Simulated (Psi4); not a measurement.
**CHClGaNO (charge +1): single-point calculation**

CHClGaNO, charge +1, multiplicity 2, computed with B2PLYP/6-31G*, UKS (Psi4 1.11).

The geometry is that of the parent species in another charge or spin state. The geometry comes from this level: PBE0-D4/def2-TZVP.

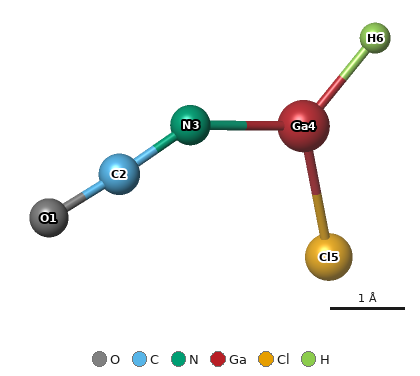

The input geometry (ball-and-stick view, seen at a tilt; atoms are numbered from 1 in the order of the input). Sticks mark near contacts. Bond lengths as drawn: Cl–Ga 2.13 Å, C–N 1.20 Å, C–O 1.16 Å, Ga–H 1.54 Å and Ga–N 1.82 Å.

### The input (chclgano.json)
```
{
 "schema_name": "qcschema_input",
 "schema_version": 1,
 "molecule": {
  "schema_name": "qcschema_molecule",
  "schema_version": 2,
  "symbols": ["O", "C", "N", "Ga", "Cl", "H"],
  "geometry": [-1.32318623, -4.96355464, -1.31657219, -1.30731253, -2.80813302, -0.88363594, -1.43014473, -0.57579955, -0.46846311, 0.46959694, 2.12480805, 0.52099749, 4.3414568, 1.31260377, 1.28085637, -0.6706638, 4.78932189, 0.77988997],
  "molecular_charge": 1,
  "molecular_multiplicity": 2,
  "fix_symmetry": "c1"
 },
 "driver": "energy",
 "model": {
  "method": "b2plyp",
  "basis": "6-31G*"
 },
 "keywords": {
  "reference": "uks",
  "puream": true,
  "e_convergence": 1e-09,
  "d_convergence": 1e-08,
  "scf_type": "pk",
  "dft_radial_points": 99,
  "dft_spherical_points": 590,
  "num_frozen_docc": 17,
  "maxiter": 100
 }
}
```

Machine: 1 thread of Intel Xeon (Sapphire Rapids), 64 GiB of memory available, shared host.

Launch command:
```bash
psi4 --qcschema chclgano.json -n 1 --memory 2200MB
```

### The program's output
```
Psi4 1.11 release

   => Loading Basis Set <=

    Name: 6-31G*
    Role: ORBITAL
    Keyword: BASIS

         ---------------------------------------------------------
                                   SCF
                              UKS Reference
                        1 Threads,   2098 MiB Core
         ---------------------------------------------------------

  ==> Geometry <==

    Molecular point group: c1
    Full point group: C1

    Geometry (in Bohr), charge = 1, multiplicity = 2:

       Center              X                  Y                   Z               Mass
    ------------   -----------------  -----------------  -----------------  -----------------
         O           -2.185190719683    -5.481106328355    -1.611085708386    15.994914619570
         C           -2.169317019683    -3.325684708355    -1.178149458386    12.000000000000
         N           -2.292149219683    -1.093351238355    -0.762976628386    14.003074004430
         GA          -0.392407549683     1.607256361645     0.226483971614    68.925573500000
         CL           3.479452310317     0.795052081645     0.986342851614    34.968852682000
         H           -1.532668289683     4.271770201645     0.485376451614     1.007825032230

  Running in c1 symmetry.

  Rotational constants: A =      0.16143  B =      0.04924  C =      0.03773 [cm^-1]
  Rotational constants: A =   4839.40369  B =   1476.29177  C =   1131.20904 [MHz]
  Nuclear repulsion =  378.168383066356114

  Charge       = 1
  Multiplicity = 2
  Electrons    = 69
  Nalpha       = 35
  Nbeta        = 34

  ==> Algorithm <==

  SCF Algorithm Type is PK.
  DIIS enabled.
  MOM disabled.
  Fractional occupation disabled.
  Guess Type is SAD.
  Energy threshold   = 1.00e-09
  Density threshold  = 1.00e-08
  Integral threshold = 1.00e-12

  ==> Primary Basis <==

  Basis Set: 6-31G*
    Blend: 6-31G*
    Number of shells: 40
    Number of basis functions: 94
    Number of Cartesian functions: 101
    Spherical Harmonics?: true
    Max angular momentum: 2

  ==> DFT Potential <==

   => LibXC <=

    Version 7.1.2

   => Composite Functional: B2PLYP <=

    B2PLYP Double Hybrid Exchange-Correlation Functional

    Deriv               =              1
    GGA                 =           TRUE
    Meta                =          FALSE

    Exchange Hybrid     =           TRUE
    MP2 Hybrid          =           TRUE

   => Exchange Functionals <=

    0.4700     XC_GGA_X_B88

   => Exact (HF) Exchange <=

    0.5300               HF

   => Correlation Functionals <=

    0.7300     XC_GGA_C_LYP

   => MP2 Correlation <=

    0.2700       MP2

   => LibXC Density Thresholds  <==

    XC_GGA_C_LYP:  1.00E-14
    XC_GGA_X_B88:  1.00E-15

   => Molecular Quadrature <=

    Radial Scheme          =       TREUTLER
    Pruning Scheme         =           NONE
    Nuclear Scheme         =       TREUTLER

    Blocking Scheme        =         OCTREE
    BS radius alpha        =              1
    Pruning alpha          =              1
    Radial Points          =             99
    Spherical Points       =            590
    Total Points           =         335953
    Total Blocks           =           2510
    Max Points             =            256
    Max Functions          =             90
    Weights Tolerance      =       1.00E-15

  ==> Integral Setup <==

  Using in-core PK algorithm.
   Calculation information:
      Number of atoms:                   6
      Number of AO shells:              40
      Number of primitives:            119
      Number of atomic orbitals:       101
      Number of basis functions:        94

      Integral cutoff                 1.00e-12
      Number of threads:                 1

  Performing in-core PK
  Using 19940690 doubles for integral storage.
  We computed 262104 shell quartets total.
  Whereas there are 336610 unique shell quartets.

  ==> DiskJK: Disk-Based J/K Matrices <==

    J tasked:                  Yes
    K tasked:                  Yes
    wK tasked:                  No
    Memory [MiB]:              952
    Schwarz Cutoff:          1E-12

  Cached 100.0% of DFT collocation blocks in 0.607 [GiB].

  Minimum eigenvalue in the overlap matrix is 2.9307560798E-03.
  Reciprocal condition number of the overlap matrix is 7.0103245494E-04.
    Using symmetric orthogonalization.

  ==> Pre-Iterations <==

  SCF Guess: Superposition of Atomic Densities via on-the-fly atomic UHF (no occupation information).

   -------------------------
    Irrep   Nso     Nmo
   -------------------------
     A         94      94
   -------------------------
    Total      94      94
   -------------------------

  ==> Iterations <==

                        Total Energy        Delta E     RMS |[F,P]|

   @UKS iter SAD: -2548.59055296173165   -2.54859e+03   0.00000e+00
   @UKS iter   1: -2550.31253490574500   -1.72198e+00   3.05049e-02 DIIS/ADIIS
   @UKS iter   2: -2543.24488091342346    7.06765e+00   7.03030e-02 DIIS/ADIIS
   @UKS iter   3: -2551.90954018172579   -8.66466e+00   9.59182e-03 DIIS/ADIIS
   @UKS iter   4: -2551.96025874100042   -5.07186e-02   6.73504e-03 DIIS/ADIIS
   @UKS iter   5: -2552.18090093911997   -2.20642e-01   1.01133e-03 DIIS/ADIIS
   @UKS iter   6: -2552.18652939305548   -5.62845e-03   6.74029e-04 DIIS/ADIIS
   @UKS iter   7: -2552.18901839650516   -2.48900e-03   4.14465e-04 DIIS/ADIIS
   @UKS iter   8: -2552.19076939415527   -1.75100e-03   3.19575e-04 DIIS/ADIIS
   @UKS iter   9: -2552.19269597687708   -1.92658e-03   2.22011e-04 DIIS/ADIIS
   @UKS iter  10: -2552.19410340989862   -1.40743e-03   1.34426e-04 DIIS/ADIIS
   @UKS iter  11: -2552.19468288661392   -5.79477e-04   7.57293e-05 DIIS
   @UKS iter  12: -2552.19493214379690   -2.49257e-04   2.88346e-05 DIIS
   @UKS iter  13: -2552.19496564460951   -3.35008e-05   8.75766e-06 DIIS
   @UKS iter  14: -2552.19496786997979   -2.22537e-06   6.74483e-06 DIIS
   @UKS iter  15: -2552.19496748602569    3.83954e-07   8.69569e-06 DIIS
   @UKS iter  16: -2552.19496834541815   -8.59392e-07   5.40664e-06 DIIS
   @UKS iter  17: -2552.19496862261622   -2.77198e-07   1.11468e-06 DIIS
   @UKS iter  18: -2552.19496865101701   -2.84008e-08   3.59390e-07 DIIS
   @UKS iter  19: -2552.19496865375913   -2.74213e-09   3.38639e-07 DIIS
   @UKS iter  20: -2552.19496865555129   -1.79216e-09   1.13549e-07 DIIS
   @UKS iter  21: -2552.19496865584824   -2.96950e-10   4.70942e-08 DIIS
   @UKS iter  22: -2552.19496865588690   -3.86535e-11   2.20900e-08 DIIS
   @UKS iter  23: -2552.19496865589554   -8.64020e-12   9.52130e-09 DIIS
  Energy and wave function converged.

  ==> Post-Iterations <==

   Electrons on quadrature grid:
      Nalpha   =   35.0000000129 ; deviation = 1.285e-08
      Nbeta    =   34.0000000070 ; deviation = 6.993e-09
      Ntotal   =   69.0000000198 ; deviation = 1.985e-08

   @Spin Contamination Metric:   5.404660984E-02
   @S^2 Expected:                7.500000000E-01
   @S^2 Observed:                8.040466098E-01
   @S   Expected:                5.000000000E-01
   @S   Observed:                5.000000000E-01

    Orbital Energies [Eh]
    ---------------------

    Alpha Occupied:

       1A   -375.455589     2A   -103.096875     3A    -47.158184
       4A    -41.737438     5A    -41.734717     6A    -41.733825
       7A    -20.131132     8A    -15.209528     9A    -11.069543
      10A    -10.106637    11A     -7.747225    12A     -7.740601
      13A     -7.740253    14A     -6.165908    15A     -4.371527
      16A     -4.368202    17A     -4.364170    18A     -1.577553
      19A     -1.398540    20A     -1.264816    21A     -1.261833
      22A     -1.260187    23A     -1.256711    24A     -1.255748
      25A     -1.115518    26A     -0.930620    27A     -0.886793
      28A     -0.858943    29A     -0.834572    30A     -0.737074
      31A     -0.679684    32A     -0.677799    33A     -0.607307
      34A     -0.576092    35A     -0.569193

    Alpha Virtual:

      36A     -0.218019    37A     -0.194982    38A     -0.161538
      39A     -0.127635    40A     -0.105482    41A     -0.053289
      42A     -0.045966    43A      0.005431    44A      0.024385
      45A      0.041959    46A      0.065223    47A      0.230336
      48A      0.235729    49A      0.263228    50A      0.283837
      51A      0.332869    52A      0.351360    53A      0.373481
      54A      0.404244    55A      0.435307    56A      0.455696
      57A      0.483032    58A      0.571316    59A      0.617640
      60A      0.634957    61A      0.654089    62A      0.674252
      63A      0.793214    64A      0.798076    65A      0.799495
      66A      0.839666    67A      0.869144    68A      0.889998
      69A      0.903714    70A      0.989017    71A      1.077748
      72A      1.160319    73A      1.222923    74A      1.236520
      75A      1.269762    76A      1.272184    77A      1.436684
      78A      1.557646    79A      1.642528    80A      1.752866
      81A      1.865357    82A      1.868927    83A      1.940681
      84A      1.977447    85A      2.436716    86A      2.716173
      87A      2.741561    88A      2.800012    89A      2.806707
      90A      2.825864    91A      2.856796    92A      2.952963
      93A      3.026664    94A      3.191907

    Beta Occupied:

       1A   -375.455670     2A   -103.095449     3A    -47.157945
       4A    -41.737379     5A    -41.734390     6A    -41.733579
       7A    -20.115332     8A    -15.191794     9A    -11.075615
      10A    -10.105301    11A     -7.743284    12A     -7.739442
      13A     -7.738517    14A     -6.165642    15A     -4.371484
      16A     -4.367514    17A     -4.363807    18A     -1.544300
      19A     -1.351964    20A     -1.263926    21A     -1.260011
      22A     -1.258745    23A     -1.255836    24A     -1.255740
      25A     -1.104821    26A     -0.912047    27A     -0.866564
      28A     -0.826962    29A     -0.774233    30A     -0.677208
      31A     -0.655962    32A     -0.600755    33A     -0.573009
      34A     -0.560668

    Beta Virtual:

      35A     -0.424758    36A     -0.220118    37A     -0.178733
      38A     -0.139431    39A     -0.124208    40A     -0.090803
      41A     -0.048372    42A     -0.045423    43A      0.005093
      44A      0.028435    45A      0.044719    46A      0.080243
      47A      0.229754    48A      0.240414    49A      0.270902
      50A      0.286408    51A      0.328063    52A      0.351685
      53A      0.370671    54A      0.404409    55A      0.437209
      56A      0.459680    57A      0.486101    58A      0.576215
      59A      0.621947    60A      0.642726    61A      0.684933
      62A      0.704988    63A      0.806064    64A      0.806897
      65A      0.823056    66A      0.843918    67A      0.876649
      68A      0.909987    69A      0.919620    70A      1.007946
      71A      1.088589    72A      1.166331    73A      1.233608
      74A      1.244409    75A      1.271419    76A      1.278939
      77A      1.460753    78A      1.601938    79A      1.674705
      80A      1.769436    81A      1.883774    82A      1.892374
      83A      1.947081    84A      2.009625    85A      2.452674
      86A      2.724942    87A      2.741682    88A      2.799905
      89A      2.818437    90A      2.826586    91A      2.858314
      92A      2.953718    93A      3.035182    94A      3.196060

    Final Occupation by Irrep:
              A
    DOCC [    34 ]
    SOCC [     1 ]
    NA   [    35 ]
    NB   [    34 ]

  @UKS Final Energy: -2552.19496865589554

   => Energetics <=

    Nuclear Repulsion Energy =            378.1683830663561139
    One-Electron Energy =               -4284.4004530069259999
    Two-Electron Energy =                1413.2406688684473011
    DFT Exchange-Correlation Energy =     -59.2035675837730579
    Empirical Dispersion Energy =           0.0000000000000000
    VV10 Nonlocal Energy =                  0.0000000000000000
    Total Energy =                      -2552.1949686558955364

  UHF NO Occupations:
  HONO-2 :   33  A 1.9978594
  HONO-1 :   34  A 1.9769460
  HONO-0 :   35  A 1.0000000
  LUNO+0 :   36  A 0.0230540
  LUNO+1 :   37  A 0.0021406
  LUNO+2 :   38  A 0.0007863
  LUNO+3 :   39  A 0.0006467

Computation Completed

Properties will be evaluated at   0.000000,   0.000000,   0.000000 [a0]

Properties computed using the SCF density matrix

 Multipole Moments:

 ------------------------------------------------------------------------------------
     Multipole            Electronic (a.u.)      Nuclear  (a.u.)        Total (a.u.)
 ------------------------------------------------------------------------------------

 L = 1.  Multiply by 2.5417464519 to convert [e a0] to [Debye]
 Dipole X            :         -0.3915341           -1.0890855           -1.4806196
 Dipole Y            :          3.1114136           -3.8438147           -0.7324011
 Dipole Z            :          0.5260380           -1.0242108           -0.4981728
 Magnitude           :                                                    1.7253469

 ------------------------------------------------------------------------------------

	total time  =         25 seconds =       0.42 minutes

   => Loading Basis Set <=

    Name: (6-31G* AUX)
    Role: RIFIT
    Keyword: DF_BASIS_MP2

	 --------------------------------------------------------
	                          DF-MP2
	      2nd-Order Density-Fitted Moller-Plesset Theory
	              UMP2 Wavefunction,   1 Threads

	 --------------------------------------------------------

	 --------------------------------------------------------
	                 NBF =    94, NAUX =   372
	 --------------------------------------------------------
	   CLASS    FOCC     OCC    AOCC    AVIR     VIR    FVIR
	   ALPHA      17      35      18      59      59       0
	    BETA      17      34      17      60      60       0
	 --------------------------------------------------------

	-----------------------------------------------------------
	 ==================> DF-MP2 Energies <====================
	-----------------------------------------------------------
	 Reference Energy          =   -2552.1949686558955364 [Eh]
	 Singles Energy            =      -0.0000000000000000 [Eh]
	 Same-Spin Energy          =      -0.2916133621037685 [Eh]
	 Opposite-Spin Energy      =      -0.6806277819247915 [Eh]
	 Correlation Energy        =      -0.9722411440285600 [Eh]
	 Total Energy              =   -2553.1672097999239668 [Eh]
	-----------------------------------------------------------
	 ================> DF-SCS-MP2 Energies <==================
	-----------------------------------------------------------
	 SCS Same-Spin Scale       =       0.3333333333333333 [-]
	 SCS Opposite-Spin Scale   =       1.2000000000000000 [-]
	 SCS Same-Spin Energy      =      -0.0972044540345895 [Eh]
	 SCS Opposite-Spin Energy  =      -0.8167533383097497 [Eh]
	 SCS Correlation Energy    =      -0.9139577923443393 [Eh]
	 SCS Total Energy          =   -2553.1089264482397994 [Eh]
	-----------------------------------------------------------

    B2PLYP Energy Summary
    ---------------------
    DFT Reference Energy                  = -2552.1949686558955364
    Scaled MP2 Correlation                =    -0.2625051088877112
    @Final double-hybrid DFT total energy = -2552.4574737647831171

	total time  =          1 seconds =       0.02 minutes

    Psi4 run time: 0:00:25.61
```

### File result.json
```
{
 "driver": "energy",
 "model": {
  "method": "b2plyp",
  "basis": "6-31G*"
 },
 "success": true,
 "return_result": -2552.457473764783,
 "properties": {
  "calcinfo_nbasis": 94,
  "calcinfo_nmo": 94,
  "calcinfo_nalpha": 35,
  "calcinfo_nbeta": 34,
  "calcinfo_natom": 6,
  "nuclear_repulsion_energy": 378.1683830663561,
  "return_energy": -2552.457473764783,
  "scf_one_electron_energy": -4284.400453006926,
  "scf_two_electron_energy": 1413.2406688684473,
  "scf_xc_energy": -59.20356758377306,
  "scf_dipole_moment": [-1.4806196064528332, -0.7324011418272836, -0.49817276267207544],
  "scf_total_energy": -2552.1949686558955,
  "scf_iterations": 23
 }
}
```

### Key numbers

```json
{"quantity": "outcome", "value": "converged"}
{"quantity": "total energy", "value": "−2552.457474 hartree"}
{"quantity": "SCF energy", "value": "−2552.194969 hartree"}
{"quantity": "basis functions", "value": "94"}
{"quantity": "⟨S²⟩", "value": "0.804"}
{"quantity": "wall time", "value": "27 s"}
{"quantity": "peak memory", "value": "1 GiB"}
```
